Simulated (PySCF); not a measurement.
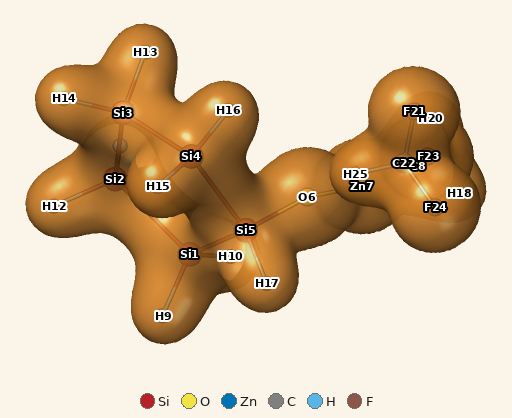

Figure 1: CH12OSi5Zn···CHF3. Isosurface of the total electron density at 0.2 e/Å³ (orange), seen from one side.

Geometry: GFN2-xTB.

Level of theory: PySCF, PBE0-D3(BJ)/def2-SVP, SCF density, gas phase.

```xyz
25

Si   -0.2040    0.3416   -1.9479
Si    2.0398   -0.3029   -1.8869
Si    2.9828    0.5616    0.0747
Si    1.4163    2.0128    1.0199
Si   -0.6351    1.4968    0.0318
O    -1.3537    0.4575    1.0313
Zn   -2.3455   -1.0271    1.2167
C    -3.2534   -2.7737    1.4623
H    -0.5059    1.1037   -3.1659
H    -1.0952   -0.8371   -2.0566
H     2.2140   -1.7610   -1.9629
H     2.7617    0.1791   -3.0726
H     3.3114   -0.5283    1.0088
H     4.2870    1.1960   -0.1594
H     1.7650    3.4053    0.6973
H     1.4478    1.9964    2.4928
H    -1.5774    2.6334   -0.0971
H    -4.3163   -2.6249    1.6064
H    -3.1188   -3.4472    0.6263
H    -2.8611   -3.2549    2.3501
F    -1.8158    1.2953    4.8339
C    -2.3830    1.3011    3.6366
F    -2.8678    0.0576    3.4147
F    -3.4178    2.1275    3.6649
H    -1.6701    1.5608    2.8395
```

Q: What does this surface tell about the bonding?

A: At this value the surface falls into two separate pieces. It bridges the sampled C–F (1.32 Å), Si–O (1.61 Å) and Zn–O (1.79 Å) contacts, where the density stays above the isovalue. It is pinched off along the sampled Zn···F (2.51 Å) contacts. On the grid the lowest density along these lines, outside the cores, is 0.14 e/Å³ (Zn···F, 2.51 Å), 1.9 e/Å³ (C–F, 1.32 Å), 0.98 e/Å³ (Si–O, 1.61 Å) and 0.79 e/Å³ (Zn–O, 1.79 Å).

Time and hardware: the PySCF run behind this (25 atoms in its input) needed 2.1 min (wall time) on one thread of Arm Neoverse V2, with a peak memory of 1.2 GiB. The host was shared, so the time is rough.
